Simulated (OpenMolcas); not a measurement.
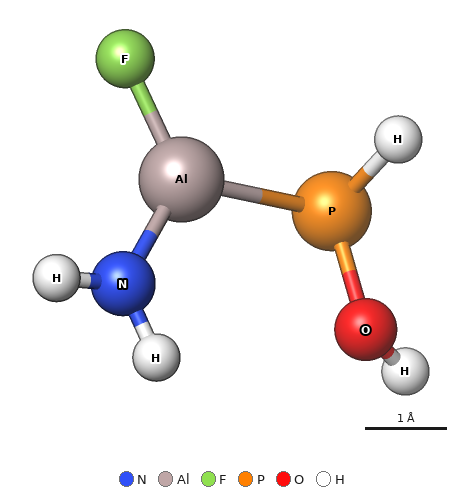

Fig. 1: The structure as given in the input (ball-and-stick view, seen at a tilt). Sticks mark near contacts. Bond lengths as drawn: Al–F 1.65 Å, Al–N 1.75 Å, Al–P 2.33 Å, H–N 1.01 Å, H–O 0.96 Å, H–P 1.43 Å and O–P 1.68 Å.

# Run report: AlPNH4OF, excited-state calculation

The run: excited-state calculation of AlPNH4OF, SMILES [NH2][Al]([F])[PH]O. Method and program: CASPT2/ANO-XS-VDZP, DKH2 (OpenMolcas 26.06).

The run did not end well. The geometry comes from this level: PBE0-D4/def2-TZVP.

**Log**
```
--- Start Module: gateway ---

                                              &GATEWAY

                       available to each process: 2.0 MB of memory, 1 thread

---------------------------------------------------------------------------------------------
  Nr.	 Label		Type		Offset		Length	   Atime	  Address
---------------------------------------------------------------------------------------------
  1	FILETABL    	CHAR	-44848823038552	       26929           5	[0x55558b9fe0b0]
  2	DBSC        	CHAR	    -297833208	     1456001          58	[0x7e1fa809c010]
---------------------------------------------------------------------------------------------
Maximal available memory for Molcas = 517070
 ?mma_allo_?D: error: out-of-memory
 label: Shells
  available (kB):          517
  required  (kB):          792

--- Stop Module: gateway /rc=-6 ---

.########################.
.# Non-zero return code #.
.########################.

    Timing: Wall=0.03 User=0.02 System=0.01
```

This output came from the following input.

**The input**
```
>>> EXPORT MOLCAS_PRINT=2

&GATEWAY
  COORD=input.xyz
  BASIS=ANO-XS-VDZP
  GROUP=NoSym
  RICD

&SEWARD
  RELATIVISTIC=R02E00

&RASSCF
  FILEORB=$CurrDir/step2.RasOrb
  SPIN=1
  NACTEL=2 0 0
  INACTIVE=27
  RAS2=2
  CIROOT=3 3 1
  ORBLISTING=Nothing
  ORBAPPEAR=Compact

&CASPT2
  MULTISTATE=all
```

**File input.xyz**
```
9

N      1.489200     1.004600    -0.185800
Al     0.882400    -0.572900     0.285200
F      1.905300    -1.677400     0.966000
P     -1.322700    -1.196100    -0.158400
O     -1.889900     0.351100    -0.471500
H      0.893900     1.722700    -0.565900
H      2.431700     1.338900    -0.072400
H     -1.643200    -1.310200     1.230300
H     -2.658100     0.293000    -1.044600
```

Launch command:
```bash
export MOLCAS_MEM=2
pymolcas step10.inp > step10.log
```

**Outcome**

- outcome: ended with an error
- hardware: 1 thread of Intel Xeon (Granite Rapids), 64 GiB of memory available, shared host
- peak memory: 0.084 GiB

**Diagnosis**

Some settings of this run were drawn to be unusual or wrong (mem set to 2 (from default)). The run ended with an error.

The OpenMolcas run behind this (9 atoms in its input) lasted 0.2 s of wall time on one thread of Intel Xeon 6975P-C (Granite Rapids). The machine was shared with other jobs.
